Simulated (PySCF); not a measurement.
```xyz
15
charge 0, multiplicity 1
Si   -2.0659    0.6610   -0.1493
C    -1.2251   -0.9121    0.5106
Ge    0.4538   -1.3381   -0.4225
O     1.5603    0.0038   -0.2540
Si    2.2397    1.0369    0.7906
H    -2.4681    0.4371   -1.5419
H    -3.2612    0.8955    0.6721
H    -1.1732    1.8152   -0.0536
H    -1.0040   -0.7968    1.5721
H    -1.8983   -1.7631    0.4165
H     0.3656   -1.4665   -1.9228
H     1.1883   -2.5389    0.1503
H     3.2811    0.3359    1.5442
H     2.7711    2.0819   -0.0786
H     1.2315    1.5563    1.7227
```

Geometry: an end point of a reaction path computed with GFN2-xTB.

Work out the structure from the coordinates.

Formula CH₁₀GeOSi₂. SMILES: `[SiH3][CH2][GeH2][O][SiH3]`. Among its groups: Si–H bond, Si–O bond. Coordination: 2 Si tetrahedral; 1 C tetrahedral; 1 Ge tetrahedral; 1 O bent.

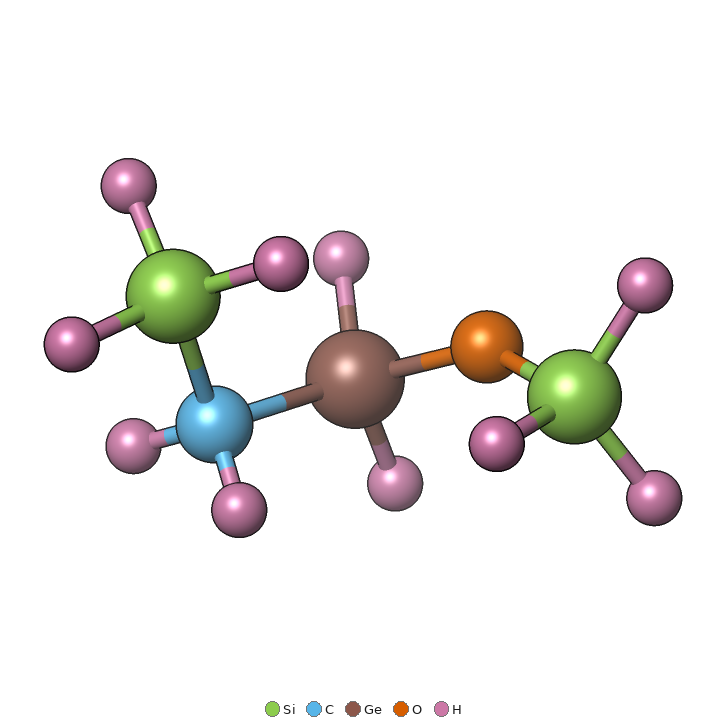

Run time: the PBE0/pcSseg-1 NMR shielding run behind this (15 atoms in its input) took 31 s (wall time) on one thread of Intel Xeon Platinum 8488C, with a peak memory of 0.76 GiB. The host was shared, so the time is rough.
